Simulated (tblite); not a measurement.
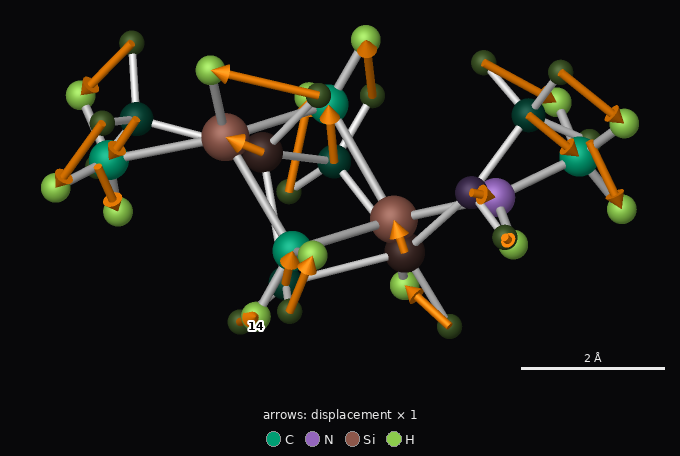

A relaxation of C₄H₁₃NSi₂. The starting structure is drawn faded, the final one solid; orange arrows show the displacements, at their true length. The two geometries are superimposed by the best rigid fit.

A ball-and-stick model, seen face on.

These are results of GFN2-xTB geometry optimisation, gas phase (tblite), not measurements. 

What happened in the run?

Answer. After 118 geometry steps the energy has fallen by 95.1 kJ/mol. The largest move after the best rigid fit is that of an H atom, 1.60 Å. Largest moves by element: H 1.60 Å, C 1.02 Å, Si 0.60 Å, N 0.42 Å. Some distances before and after: C–Si 1.845 → 1.896 Å, C–Si 1.867 → 1.915 Å, N–Si 1.762 → 1.720 Å, C–H 1.124 → 1.085 Å. Among the angles between lasting bonds that change: H–C–H 117.7° → 106.9°, H–C–H 116.8° → 107.0°, Si–C–Si 83.4° → 91.1°. Among other motions, torsion angles change about C–Si by about 40°, C–Si by about 40°, C–Si by about 40°. The run took 1.9 s on 1 thread of Arm Neoverse N1, on a shared host.
